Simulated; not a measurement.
# Electrostatic potential of Cs/Ti(0001)

A slab of Cs/Ti(0001) between vacuum on both sides (PBE, 6 × 6 k-points in the plane). The curve is the electrostatic potential energy of an electron, averaged over planes parallel to the surface; zero is the Fermi level.

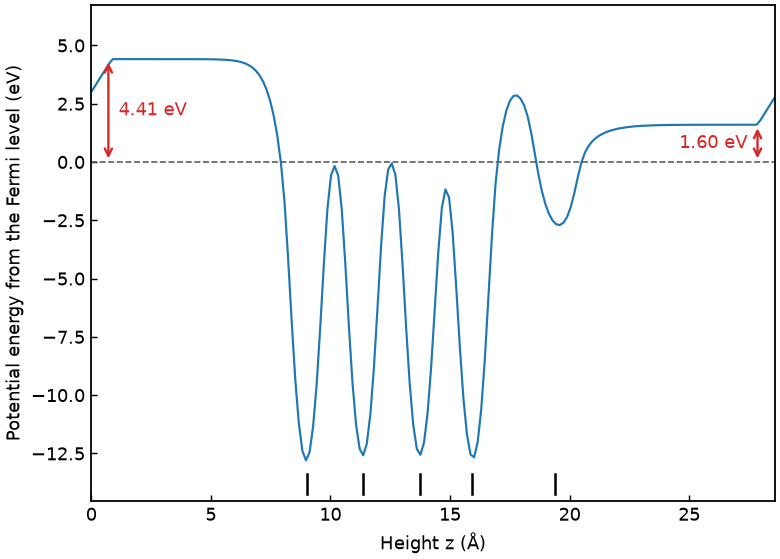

Away from the slab the potential is flat, and its height above the Fermi level is the work function: 1.60 eV on the upper face and 4.41 eV on the lower one. The difference of 2.81 eV is the step that the slab's dipole makes between its two sides. The kink at the cell's edge is the counter-step of the dipole correction. The ticks at the foot mark the five atomic layers, the adsorbate among them, 10.4 Å from the first to the last. There is one Cs atom to 30.1 Å² of surface. Cs sits on the upper face alone, in fcc hollows; whether it would rather sit elsewhere isn't told here. The lower face is bare. Near the atoms the curve depends on how their cores are smoothed; only its flat parts count here. With so few layers the work function can still change by about a tenth of an eV as the slab grows.

Values given without a source come from calculations.

Cost of the run (relaxation of atoms and DOS, PBE, CsTi16, 17 atoms, k-mesh 6×6×1, cutoff 420 eV): 4.6 min of wall time on 2 threads of Arm Neoverse V1, shared host.
